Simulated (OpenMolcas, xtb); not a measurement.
# A ladder of methods for SbF3 (antimony trifluoride)

SbF3: 4 atoms, total charge 0, spin state singlet. SMILES: `[F][Sb]([F])[F]`. The shape comes from GFN2-xTB, which is rough for such elements, and wasn't checked as a minimum.

```xyz
4

F    -1.5061   -0.3646    0.3514
Sb    0.1504    0.6422    0.5711
F     1.1191   -1.0447    0.4499
F     0.2366    0.7672   -1.3724
```

Each level gives the dipole moment (D). The values are calculated.

```json
{"level": "GFN0-xTB", "kind": "semi-empirical", "program": "xtb", "value (D)": "8.74"}
{"level": "GFN1-xTB", "kind": "semi-empirical", "program": "xtb", "value (D)": "7.06"}
{"level": "GFN2-xTB", "kind": "semi-empirical", "program": "xtb", "value (D)": "5.23"}
{"level": "HF/def2-SVP (core potential)", "kind": "Hartree–Fock", "program": "OpenMolcas", "value (D)": "6.03", "CPU time": "4.7 s"}
{"level": "BLYP/def2-SVP (core potential)", "kind": "GGA", "program": "OpenMolcas", "value (D)": "4.56", "CPU time": "14 s"}
{"level": "M06-2X/def2-SVP (core potential)", "kind": "hybrid meta-GGA", "program": "OpenMolcas", "value (D)": "5.34", "CPU time": "15 s"}
{"level": "PBE0/def2-SVP (core potential)", "kind": "global hybrid", "program": "OpenMolcas", "value (D)": "5.07", "CPU time": "13 s"}
```

The values span 4.56 to 8.74 D. CPU times are rough (shared hosts): they show what a rung costs within a factor of a few.

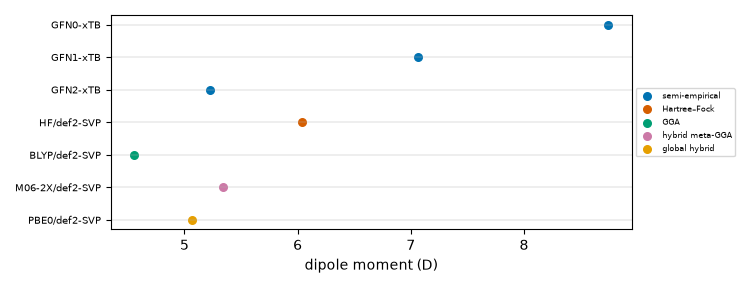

The values of the table, level by level.

Hardware used for the timed runs behind this: one thread of Arm Neoverse V1. The machines were shared with other jobs.
